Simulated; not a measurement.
```xyz
3
charge 0, multiplicity 2
O     0.0000    0.0000    0.0000
H     0.0000    0.9400   -0.2400
O     0.0000    0.0000    3.2851
```

Geometry: a fixed input geometry, not necessarily a minimum.

Describe the molecule in this file.

Formula HO2. Judged by distances it falls into 2 fragments: HO, O. It is an open-shell species.

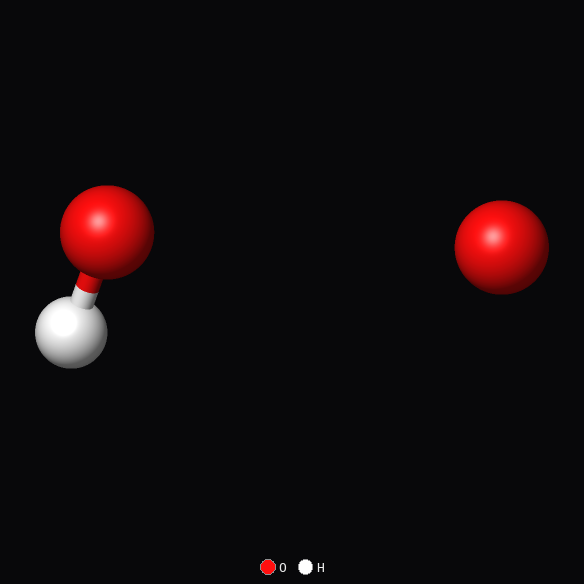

Source: calculation with the program.
